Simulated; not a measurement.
A series of calculations on BH₂Cl and related structures

**1. Relaxation**

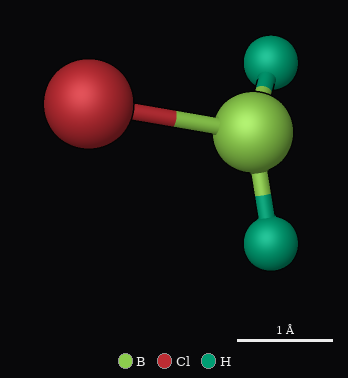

BH$_{2}$Cl, before the relaxation. The picture is a ball-and-stick view, seen at a tilt.

These are results of RKS PBE0-D4/def2-TZVP, not measurements.

Input
```yaml
crystal:
  periodic: [false, false, false]
  atoms:
    - {symbol: B, position_ang: [-0.720139, -0.151693, -0.770246]}
    - {symbol: Cl, position_ang: [1.059644, -0.442379, -1.351757]}
    - {symbol: H, position_ang: [-1.418619, -1.051980, -1.132250]}
    - {symbol: H, position_ang: [-1.048212, 0.971948, -1.007311]}
basis:
  gaussian: {orbitals: def2-TZVP}
hamiltonian: {xc: pbe0, dispersion: d4}
relax: {f_tol: 0.005, max_steps: 200}
```

> Where does the relaxation end?

Over 5 geometry steps the energy falls by 0.826 eV. Largest force component: 3.9 eV/Å at the start, 0.001 eV/Å at the end. The largest move after the best rigid fit is that of B1, 0.28 Å. Largest moves by element: B 0.28 Å, H 0.10 Å, Cl 0.09 Å. Some distances before and after: B1–Cl2 1.895 → 1.733 Å, B1–H3 1.196 → 1.190 Å, B1–H4 1.194 → 1.190 Å. Among the angles between lasting bonds that change: Cl2–B1–H3 109.9° → 118.1°, H3–B1–H4 119.2° → 123.8°. The run took roughly 8 core-seconds on a shared host.

Final geometry:

```xyz
4

B    -0.6810   -0.1425   -1.0447
Cl    1.0107   -0.4377   -1.2792
H    -1.4172   -1.0776   -1.0324
H    -1.0399    0.9837   -0.9052
```

After the run, drawn alike:

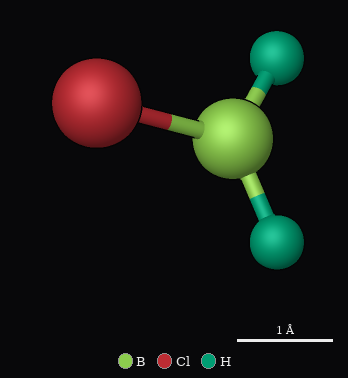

**2. Relaxation**

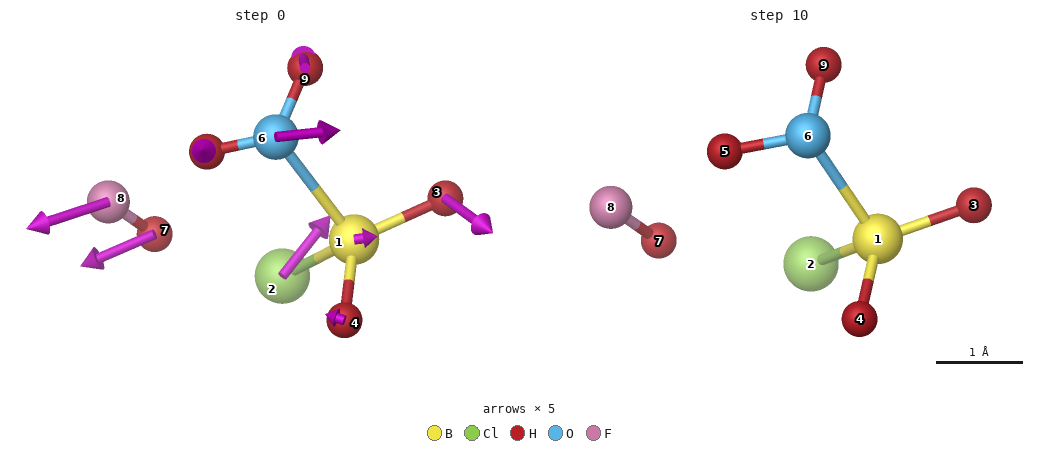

The structure of BH$_{5}$OClF (started from a transition state, displaced along its imaginary mode) before (left) and after (right) a relaxation, at one scale. The purple arrows give the displacements, 5 times their true length.

Style: ball-and-stick. Shown at a tilt.

Computed with an electronic-structure code, RKS PBE0-D4/def2-TZVP. Settings: force threshold 0.005 eV/Å; at most 200 steps.

What changed between the two?

F8 moves most after the best rigid fit: 0.21 Å. Largest moves by element: F 0.21 Å, H 0.20 Å, Cl 0.19 Å, O 0.16 Å, B 0.06 Å. Some distances before and after: Cl2–H7 1.778 → 1.985 Å, H5–O6 0.859 → 0.991 Å, H7–F8 0.859 → 0.960 Å, B1–O6 1.656 → 1.589 Å. Among the angles between lasting bonds that change: B1–O6–H9 104.4° → 111.0°, H5–O6–H9 112.9° → 107.8°, B1–O6–H5 104.5° → 109.1°. Over 9 accepted moves (10 points after the start) the energy falls by 1.198 eV. Largest force component: 8.5 eV/Å at the start, 0.0028 eV/Å at the end. The line search rejected the trial step at point 5 of the run, counted from 0. The run took about 60 core-seconds on a shared host.

**3. Reaction**

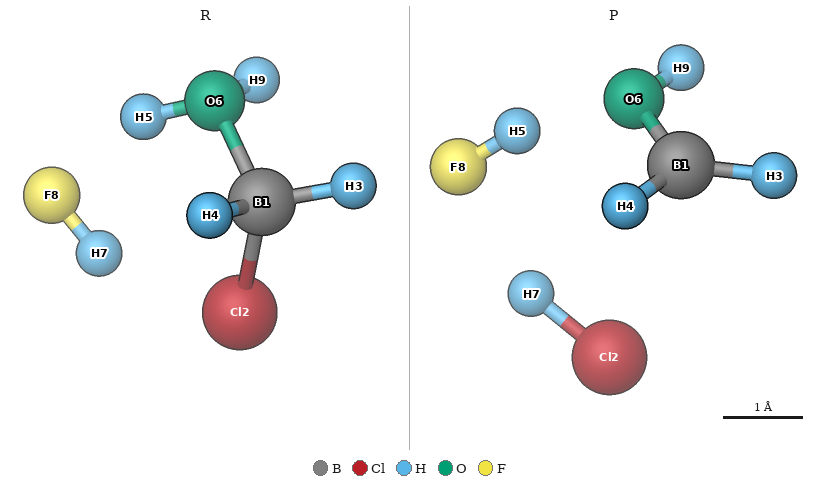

Reactant (R) and product (P) of one elementary step of BH5OClF. The picture is a ball-and-stick view, seen at a tilt.

Stationary points at PBE0-D4/def2-TZVP, single-point energies with wB97X-V, PBE-D4, wB97M-V, CCSD(T), B2PLYP, B3LYP-D4 (def2-TZVPP where no basis is named). The energies are electronic, without zero-point or thermal terms, and both ends are the minima reached downhill from the saddle, with any fragments still in contact.

R:
```xyz
9

B    -0.7209   -0.1541   -0.7691
Cl    1.0583   -0.4470   -1.3513
H    -1.4199   -1.0555   -1.1275
H    -1.0490    0.9688   -1.0095
H     0.0706    0.3262    1.1496
O    -0.6671   -0.2448    0.8166
H     1.6699    0.6953    0.1524
F     1.5516    1.0602    1.0321
H    -0.4935   -1.1491    1.1064
```

P:
```xyz
9

B    -1.2061   -0.1858   -0.5240
Cl    1.8981   -0.2138   -1.4542
H    -1.6188   -1.1401   -1.1128
H    -1.1895    0.9189   -0.9672
H     0.4680    0.6288    1.2423
O    -0.7736   -0.3263    0.7653
H     1.9163    0.4570   -0.3454
F     1.2928    1.0926    1.3068
H    -0.7871   -1.2315    1.0892
```

> What is the transition state like, and how high is the barrier?

Counted by bonded pieces, R holds BH₄ClO + HF and P holds BH₃O + HCl + HF. From R over the saddle to P, bonds form: Cl2–H7 (1.98 → 1.44 → 1.30 Å), H5–F8 (1.66 → 1.09 → 0.95 Å). Bonds break: B1–Cl2 (1.89 → 2.17 → 3.24 Å), H5–O6 (0.99 → 1.26 → 1.64 Å), H7–F8 (0.96 → 1.29 → 1.88 Å). The saddle has one imaginary mode, 740i cm⁻¹. With wB97X-V the barrier is 13.0 kcal/mol from R and 9.8 kcal/mol from P, and P lies 3.2 kcal/mol above R.

| level | barrier from R (kcal/mol) | barrier from P (kcal/mol) | P less R (kcal/mol) |
| --- | --- | --- | --- |
| wB97X-V | 13.0 | 9.8 | 3.2 |
| PBE-D4 | 8.2 | 2.5 | 5.7 |
| wB97M-V | 13.3 | 9.7 | 3.6 |
| CCSD(T) | 13.8 | 11.3 | 2.5 |
| B2PLYP | 12.3 | 10.9 | 1.3 |
| B3LYP-D4 | 11.0 | 10.0 | 1.0 |

Saddle geometry:

```xyz
9

B    -0.8203   -0.1407   -0.6383
Cl    1.2422   -0.2185   -1.3177
H    -1.2725   -1.1268   -1.1362
H    -1.1051    0.9497   -1.0233
H     0.3709    0.4489    1.1351
O    -0.6647   -0.1951    0.8098
H     1.5362    0.4675   -0.0852
F     1.3559    0.9111    1.1110
H    -0.6425   -1.0962    1.1445
```

The saddle point in the same view, with dashed sticks for the bonds that form or break:

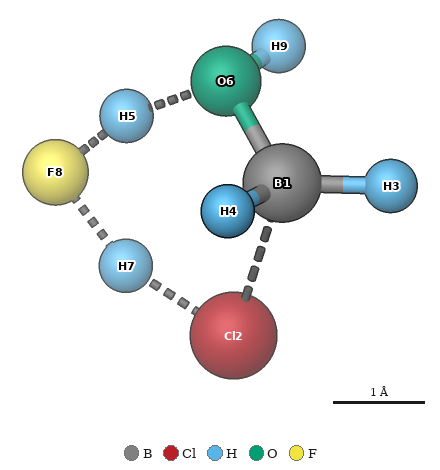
